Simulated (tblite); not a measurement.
Run report: C2H8Ge, molecular dynamics (part 1 of 2)

System: C2H8Ge, SMILES C[CH2][GeH3].
Method: GFN2-xTB Langevin dynamics, gas phase (tblite 0.8.0).

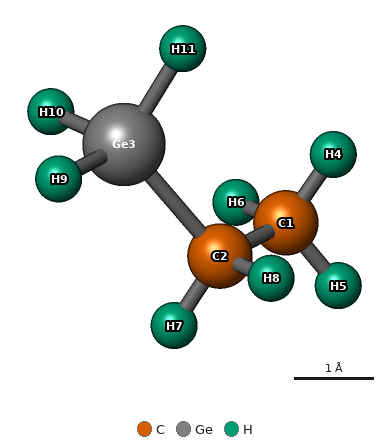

The structure as given in the input (ball-and-stick view, seen at a tilt; atoms are numbered from 1 in the order of the input). Sticks mark near contacts.

## The input
```
{"job": {"dt": 1.5, "steps": 8000, "equilibration": 400, "friction": 0.005, "h_mass": 4.0, "temperature": 400, "xc": "GFN2-xTB", "basis": "xTB", "kind": "md"}, "charge": 0, "multiplicity": 1}
C     -1.316754     0.592319     0.028474
C     -0.343471    -0.453921    -0.499032
Ge     1.463491    -0.260884     0.270992
H     -0.964845     1.596069    -0.204829
H     -2.303405     0.464857    -0.414511
H     -1.414701     0.512845     1.110076
H     -0.720670    -1.453945    -0.275476
H     -0.275274    -0.379657    -1.586264
H      2.402062    -1.307266    -0.241111
H      1.437539    -0.372208     1.762136
H      2.057725     1.072474    -0.054308
```

The first line tells a small driver script what to run in tblite; the rest is the geometry in Å.

Machine: 1 CPU thread, shared host.

Launched with:
```bash
OMP_NUM_THREADS=1 python <driver script> task.json out
```

## Log
```
t/fs     T/K   E - E0/eV
     0.0    464.7     0.0000
   525.0    336.2     0.4039
  1050.0    462.1     0.4332
  1575.0    432.4     0.5638
  2100.0    518.8     0.4381
  2625.0    431.9     0.6756
  3150.0    302.7     0.4744
  3675.0    316.4     0.4299
  4200.0    319.9     0.4464
  4725.0    404.6     0.4140
  5250.0    598.0     0.5754
  5775.0    359.7     0.5393
  6300.0    368.4     0.4694
  6825.0    442.2     0.5659
  7350.0    356.4     0.3872
  7875.0    411.9     0.6395
  8400.0    521.8     0.4535
  8925.0    497.4     0.6557
  9450.0    276.1     0.3866
  9975.0    311.8     0.5872
 10500.0    352.3     0.5503
 11025.0    413.5     0.5032
 11550.0    248.2     0.5962
 12075.0    417.7     0.4826
 12600.0    284.1     0.4787
```

## Trajectory as extended XYZ (Å, eV, eV/Å), 25 frames, from step=0 to step=8400
```
11
Properties=species:S:1:pos:R:3:forces:R:3 step=0 time_fs=0.0 energy=-279.38511 temperature=464.7
C    -1.3168    0.5923    0.0285   -0.0020   0.0010   0.0000
C    -0.3435   -0.4539   -0.4990   -0.0010   0.0020   0.0000
Ge    1.4635   -0.2609    0.2710    0.0000   0.0000   0.0020
H    -0.9648    1.5961   -0.2048    0.0030  -0.0020  -0.0010
H    -2.3034    0.4649   -0.4145   -0.0020  -0.0010   0.0010
H    -1.4147    0.5128    1.1101    0.0000   0.0010  -0.0010
H    -0.7207   -1.4539   -0.2755    0.0020   0.0010  -0.0010
H    -0.2753   -0.3797   -1.5863   -0.0020  -0.0020   0.0000
H     2.4021   -1.3073   -0.2411    0.0000   0.0010   0.0000
H     1.4375   -0.3722    1.7621    0.0010  -0.0010  -0.0010
H     2.0577    1.0725   -0.0543   -0.0010  -0.0010   0.0010
11
Properties=species:S:1:pos:R:3:forces:R:3 step=350 time_fs=525.0 energy=-278.98118 temperature=336.2
C    -1.3786    0.3956   -1.1339    0.5770  -0.7850   1.3360
C    -0.2692   -0.6167   -1.4275    0.5530   0.4660  -0.4430
Ge    0.9647   -0.8502    0.1676   -1.5800   0.9890   0.3360
H    -0.9346    1.2588   -0.6592    0.1170   0.3990   0.0350
H    -1.9671    0.7380   -1.9628   -0.2070  -0.2990  -0.3710
H    -1.9568   -0.1047   -0.3519   -0.5730   0.4010  -0.2800
H    -0.6832   -1.5767   -1.7245   -0.0450   0.0200  -0.1610
H     0.3452   -0.2073   -2.2640   -0.1980  -0.5370   0.4750
H     1.4856   -2.1319    0.5441    0.5120  -1.2710  -0.1540
H     0.2617   -0.5439    1.5708    0.4160   0.2440  -1.0600
H     2.0892    0.0347   -0.1592    0.4300   0.3720   0.2870
11
Properties=species:S:1:pos:R:3:forces:R:3 step=700 time_fs=1050.0 energy=-278.95189 temperature=462.1
C    -2.4848   -0.3302   -0.8729    2.6600  -0.9170  -1.7530
C    -0.9414    0.1430   -0.8944   -1.3890  -1.9670  -0.9330
Ge    0.2641   -0.9379    0.1960    0.1400  -0.2230   0.6850
H    -2.9470   -0.2270    0.0708   -0.3510   0.5490   0.6980
H    -2.9781    0.1824   -1.7127   -0.0990  -0.2410   0.6770
H    -2.4420   -1.4308   -1.0822   -0.3100   0.8440  -0.0110
H    -0.4894   -0.0482   -1.8906   -0.7860   0.3600   0.0480
H    -0.9217    1.1760   -0.7169    0.2680   1.2690   0.3700
H     1.7024   -0.9375   -0.2512   -0.0550   0.4310   0.0780
H     0.0414   -2.4391    0.1032   -0.3550   0.3520   0.2060
H     0.1163   -0.3779    1.5983    0.2770  -0.4550  -0.0640
11
Properties=species:S:1:pos:R:3:forces:R:3 step=1050 time_fs=1575.0 energy=-278.82130 temperature=432.4
C    -2.7333   -0.2316   -0.1997   -0.7130  -0.1450   2.7750
C    -1.8229    0.1660    1.0065    1.4050   0.0060  -0.9410
Ge   -0.0497   -0.6425    0.6766    1.2650   0.6380   1.0120
H    -2.7110   -1.3364   -0.3405   -0.2680   0.8520   0.1300
H    -3.7543    0.1504    0.0882    0.7800  -0.6710  -0.7930
H    -2.3544    0.2472   -1.0597    0.1220   0.4540  -0.8950
H    -1.6454    1.2540    1.0829   -0.6940  -0.4780   0.1220
H    -1.9645   -0.2902    1.9867   -1.0940   0.3670  -0.1460
H     0.5642   -0.5496   -0.6348    0.2930   0.3900  -0.9080
H    -0.2784   -2.0708    0.7424   -0.0080  -1.0550   0.3300
H     1.1654   -0.2401    1.6824   -1.0880  -0.3590  -0.6860
11
Properties=species:S:1:pos:R:3:forces:R:3 step=1400 time_fs=2100.0 energy=-278.94701 temperature=518.8
C    -2.3958    1.6047    0.7038    2.0720  -0.0990  -1.6060
C    -1.8247    0.6516    1.6880   -1.4050   0.8310   3.1370
Ge   -0.7799   -0.8203    1.0496    0.4430  -1.2750  -0.1020
H    -2.8120    1.0905   -0.1334   -0.7080  -0.2170  -0.4840
H    -3.0077    2.3496    1.0990   -1.2800   0.7600   0.7260
H    -1.5227    2.1246    0.3276    0.2060   0.4740  -0.6160
H    -1.3057    1.3265    2.4486   -0.1490  -1.1440  -0.6110
H    -2.7265    0.2842    2.2519    0.8040  -0.2730  -0.1050
H    -1.5145   -1.5655   -0.0294   -0.1420   0.0520   0.0270
H    -0.4601   -1.9694    2.0926   -0.0560   0.9700  -0.5710
H     0.4212   -0.3115    0.3159    0.2150  -0.0780   0.2040
11
Properties=species:S:1:pos:R:3:forces:R:3 step=1750 time_fs=2625.0 energy=-278.70954 temperature=431.9
C    -2.9642    2.1797    0.4848    2.1090   1.1660  -0.3800
C    -1.7425    1.3337    0.1670   -0.1180  -1.1630   0.6270
Ge   -2.1654   -0.0821   -1.1018    0.4720  -1.4210  -0.6790
H    -3.6818    1.9131    1.1656   -1.5400  -1.8440   1.3690
H    -2.6495    3.1058    0.9025    0.8480   1.1420   0.5710
H    -3.4225    2.5030   -0.4016   -0.8210  -0.0470  -1.5000
H    -0.9277    1.9165   -0.2003    0.2980   0.7190  -0.5480
H    -1.2484    0.7823    0.9816   -0.6490   0.4070   0.5100
H    -3.6310   -0.5761   -0.9812    0.7360   0.0230   0.0320
H    -1.0100   -1.2670   -1.0913   -1.1520   0.8000   0.2410
H    -1.9914    0.3359   -2.5250   -0.1830   0.2190  -0.2420
11
Properties=species:S:1:pos:R:3:forces:R:3 step=2100 time_fs=3150.0 energy=-278.91072 temperature=302.7
C    -2.8122    2.9907    0.0407   -1.0120  -1.5730   0.9250
C    -1.9597    2.1414   -0.8563   -0.1590   0.4480  -1.7510
Ge   -3.0100    1.1387   -2.2175    0.2410  -0.1680  -0.4400
H    -3.6822    2.2872    0.2122    0.5110   1.1190   0.7540
H    -2.3249    3.2995    0.9884   -0.3650  -0.2960  -0.6250
H    -3.2133    3.8386   -0.4644   -0.0990   0.6230  -0.3180
H    -1.3813    2.7656   -1.5509    0.5850  -0.0670   0.5530
H    -1.3552    1.4318   -0.3502    0.7550  -0.2320   0.5910
H    -4.1544    0.2751   -1.6450    0.5490   0.0290  -0.2680
H    -1.9202    0.4581   -3.1966   -1.0280   0.2490   0.6960
H    -3.7380    2.1833   -3.0307    0.0210  -0.1320  -0.1180
11
Properties=species:S:1:pos:R:3:forces:R:3 step=2450 time_fs=3675.0 energy=-278.95521 temperature=316.4
C    -2.1934    3.5320    0.8085   -0.8570   1.0280  -0.3730
C    -1.7090    3.2635   -0.5756    2.5680   0.1950  -0.6530
Ge   -2.8466    2.0763   -1.5689   -0.6200  -0.8070  -0.4460
H    -2.5245    2.6138    1.2289   -0.6280  -0.5550   0.5750
H    -1.4433    3.9426    1.4647    0.1700   0.3390   0.0590
H    -3.0213    4.2623    0.6269    0.3740  -0.6780   0.9770
H    -1.6364    4.1930   -1.1116   -0.1670   0.6870  -0.3780
H    -0.6193    2.9660   -0.5777   -0.9120  -0.3190   0.0750
H    -4.2312    2.2644   -1.0333   -0.2220   0.2380  -0.1680
H    -2.6380    0.6395   -1.0579    0.1710   0.3210  -0.5980
H    -2.8849    2.3702   -3.1144    0.1230  -0.4480   0.9300
11
Properties=species:S:1:pos:R:3:forces:R:3 step=2800 time_fs=4200.0 energy=-278.93869 temperature=319.9
C    -1.3864    1.8729    1.0911    0.1330  -0.1510  -0.1410
C    -1.4677    2.8548   -0.0212    1.5480   1.6120  -2.0920
Ge   -2.4442    2.3506   -1.7303    1.4570   0.1650   0.2330
H    -1.0597    0.9546    0.6040   -0.0910  -0.3430   0.8260
H    -0.7199    2.1824    1.9082   -0.0440  -0.1650  -0.4410
H    -2.3888    1.8487    1.4868   -0.2320  -0.7970   0.3020
H    -2.0716    3.6868    0.2342   -0.6340   1.0620   0.6720
H    -0.4665    3.3598   -0.2706   -0.9710  -0.9660   0.1840
H    -3.8125    2.2861   -1.3164   -1.2730  -0.3700   0.2200
H    -1.9751    1.1206   -2.4302   -0.0830  -0.1640   0.0980
H    -2.4479    3.4034   -2.7955    0.1910   0.1160   0.1390
11
Properties=species:S:1:pos:R:3:forces:R:3 step=3150 time_fs=4725.0 energy=-278.97107 temperature=404.6
C    -1.7391    2.2623    1.4895   -0.2900  -2.3340   2.3830
C    -1.5402    3.1956    0.3955    2.4770   2.5850   0.8670
Ge   -1.5940    2.4826   -1.3850   -0.4860  -0.1500  -0.2940
H    -0.9759    1.4670    1.5408   -0.1730   0.1060  -0.4820
H    -1.7154    2.6416    2.5222    0.0570   0.6570  -0.3790
H    -2.6948    1.7675    1.4344   -0.5050  -0.3640  -0.2250
H    -2.1271    4.0990    0.5765   -0.3890  -0.0990  -0.3870
H    -0.4620    3.6041    0.6383   -1.3310  -0.4200  -1.0540
H    -2.7996    1.6152   -1.7036    0.2290   0.3360   0.0980
H    -0.4230    1.6124   -1.5109    0.4170  -0.2980  -0.2340
H    -1.5044    3.6446   -2.3006   -0.0060  -0.0210  -0.2940
11
Properties=species:S:1:pos:R:3:forces:R:3 step=3500 time_fs=5250.0 energy=-278.80973 temperature=598.0
C    -1.8602    3.8554    0.6503    0.3310   1.9140   0.8460
C    -1.4950    2.6528   -0.1964    1.3260  -0.3060   1.1880
Ge   -0.4618    2.6214   -1.8796    1.3500   1.7730   0.7140
H    -1.2461    3.9101    1.6102   -0.9580  -0.3390  -1.0760
H    -1.5974    4.8299    0.1598   -0.3480  -0.7820   0.0920
H    -2.9607    3.9185    0.9030    1.2890  -0.2650  -0.1990
H    -0.9842    1.9273    0.4934   -0.3500   0.3550  -0.6800
H    -2.3671    2.1864   -0.5127   -1.8360  -0.9560  -0.2890
H    -1.0470    1.7988   -2.9042   -0.5340  -0.4630  -0.7330
H     0.8470    1.9990   -1.5344    0.2130  -0.1700  -0.0810
H    -0.0058    4.0160   -2.4447   -0.4830  -0.7610   0.2180
11
Properties=species:S:1:pos:R:3:forces:R:3 step=3850 time_fs=5775.0 energy=-278.84584 temperature=359.7
C    -1.6307    3.4483   -0.7903   -1.1560   0.6690   0.5850
C    -1.0294    2.4825   -1.7965   -0.4830  -0.4470   0.4390
Ge   -0.3165    3.4622   -3.3269   -0.4400  -0.8100  -1.6010
H    -0.8983    3.9215   -0.1228   -0.0220   0.2400  -0.7460
H    -2.3485    4.1839   -1.2255    0.9840  -0.1220  -0.0580
H    -2.2887    2.9522   -0.0889   -0.0930  -0.7080   0.2330
H    -0.1476    2.0756   -1.3026    0.0200  -0.4150  -0.1450
H    -1.7325    1.6531   -1.9734    0.2620   0.3360  -0.1530
H    -1.0933    4.6711   -3.7542   -0.1490  -0.1850  -0.0870
H     0.2138    2.6655   -4.6472   -0.5240   0.6150   1.1620
H     0.8039    3.9767   -2.6228    1.6000   0.8280   0.3710
11
Properties=species:S:1:pos:R:3:forces:R:3 step=4200 time_fs=6300.0 energy=-278.91572 temperature=368.4
C    -1.3021    1.6698   -0.5070   -1.7170  -0.0070   0.0190
C    -0.2601    2.2423   -1.4318   -0.7920   0.9690  -0.5570
Ge   -1.0218    3.1223   -3.0373    0.5520  -1.2970  -1.4600
H    -1.3620    2.2038    0.4512    0.1890  -0.4580  -0.2050
H    -2.3064    1.8306   -0.9943    0.6210  -0.2950   0.5510
H    -1.2035    0.5635   -0.3810    0.0820   1.0670   0.1680
H     0.4182    2.9680   -1.0439    0.4610   0.2380   0.8820
H     0.2747    1.4329   -1.7884    1.5290  -1.4220  -0.7920
H    -1.8024    2.0444   -3.8480    0.3440   0.4320   0.3250
H    -0.0651    3.7528   -4.0967   -0.3260  -0.3010   0.6770
H    -2.0333    4.0802   -2.7358   -0.9440   1.0730   0.3920
11
Properties=species:S:1:pos:R:3:forces:R:3 step=4550 time_fs=6825.0 energy=-278.81921 temperature=442.2
C    -2.6537    1.5189   -1.8455    0.1790   0.2800   1.1290
C    -1.3422    2.3920   -1.9034   -0.7870  -1.9380  -2.7450
Ge   -1.4094    3.4017   -3.6254    0.6870   0.9700   0.6240
H    -2.6508    0.7623   -1.0034    0.2290   0.7660  -0.9730
H    -3.6215    2.0664   -1.7437    0.9640   0.0450   0.0290
H    -2.6969    1.0249   -2.8073   -0.1220  -0.4030   0.0400
H    -1.0117    2.9115   -1.0458    0.0770   0.2230   0.7090
H    -0.5637    1.6902   -2.3310   -0.2660   0.2570   1.4270
H    -1.5753    2.5798   -4.8267   -0.3520  -0.5120  -0.2850
H    -0.0147    4.0000   -3.9490   -0.6300   0.0670   0.3110
H    -2.5015    4.4146   -3.5591    0.0210   0.2450  -0.2660
```

Timing: the tblite run behind this (11 atoms in its input) took 17 s on one thread of Intel Xeon 6985P-C, with a peak memory of 0.42 GiB. The machine was shared with other jobs.
